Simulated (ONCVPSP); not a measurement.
# Pseudopotential generation for Dy

- system: dysprosium (Dy, Z = 66), core [Kr] 4d10, reference valence 4f10 5s2 5p6 6s2, valence charge 20.
- method: ONCV potential, PBE, scalar-relativistic, made with ONCVPSP 4.0.1

### Outcome

| quantity | value |
| --- | --- |
| outcome | refused by the program |
| hardware | 1 CPU thread, shared host |

### Diagnosis

The generator stopped with the message “sratom123: lschfb convergence ERROR n,l,iter= 4 3 4”. In words: the all-electron bound-state solver failed for one shell.

### Input
```
# ATOM AND REFERENCE CONFIGURATION
# atsym  z   nc   nv     iexc    psfile
  Dy 66.00    9    4        4      upf
#
#   n    l    f
    1    0    2.00
    2    0    2.00
    2    1    6.00
    3    0    2.00
    3    1    6.00
    3    2   10.00
    4    0    2.00
    4    1    6.00
    4    2   10.00
    4    3   10.00
    5    0    2.00
    5    1    6.00
    6    0    2.00
#
# PSEUDOPOTENTIAL AND OPTIMIZATION
# lmax
    3
#
#   l,   rc,      ep,       ncon, nbas, qcut
    0    2.00    0.00    4    7    6.20
    1    1.85    0.00    4    8    8.80
    2    1.55    0.46    4    7    6.40
    3    0.95    0.00    4    8   15.70
#
# LOCAL POTENTIAL
# lloc, lpopt,  rc(5),   dvloc0
    4    5    0.75    0.00
#
# VANDERBILT-KLEINMAN-BYLANDER PROJECTORs
# l, nproj, debl
    0    2    0.30
    1    2    0.80
    2    2    2.00
    3    3    2.80
#
# MODEL CORE CHARGE
# icmod, fcfact, rcfact
    3    5.75    1.40
#
# LOG DERIVATIVE ANALYSIS
# epsh1, epsh2, depsh
   -3.00    5.00    0.02
#
# OUTPUT GRID
# rlmax, drl
    6.00    0.01
#
# TEST CONFIGURATIONS
# ncnf
    4
# nvcnf
#   n    l    f
    4
    4    3   10.00
    5    0    2.00
    5    1    6.00
    6    0    1.00
#
    4
    4    3   10.00
    5    0    2.00
    5    1    6.00
    6    0    0.00
#
    4
    4    3    9.00
    5    0    2.00
    5    1    6.00
    6    0    0.00
#
    4
    4    3   10.00
    5    0    2.00
    5    1    5.00
    6    0    2.00
#
```

Run as:
```bash
oncvpsp.x < Dy.dat > Dy.out
```

### Log (extracts)
```
ONCVPSP  (Optimized Norm-Conservinng Vanderbilt PSeudopotential)
scalar-relativistic version 4.0.1

ONCVPSP  (Optimized Norm-Conservinng Vanderbilt PSeudopotential)
scalar-relativistic version 4.0.1 03/01/2019

While it is not required under the terms of the GNU GPL, it is
suggested that you cite D. R. Hamann, Phys. Rev. B 88, 085117 (2013)
in any publication utilizing these pseudopotentials.

sratom123: lschfb convergence ERROR n,l,iter=   4   3   4
```

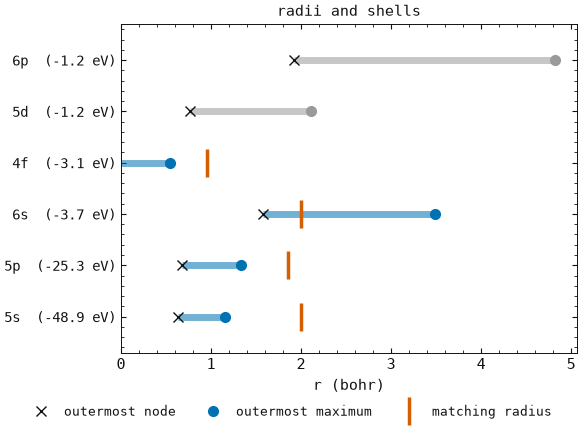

*Outer shells of the all-electron reference atom: each bar runs from the outermost node (or the nucleus) to the outermost maximum of u(r); the tick is the radius chosen for the pseudo-wave. Shells without a tick have no pseudo-wave of their own. Levels, nodes and maxima are from ld1.x, scalar-relativistic.*

- Radii against the shells: 5s: 2.00 bohr, outside the maximum; 5p: 1.85 bohr, outside the maximum; 6s: 2.00 bohr, between node and maximum; 4f: 0.95 bohr, outside the maximum.

The ONCVPSP run behind this lasted 0.04 s of wall time on one thread (processor not recorded).
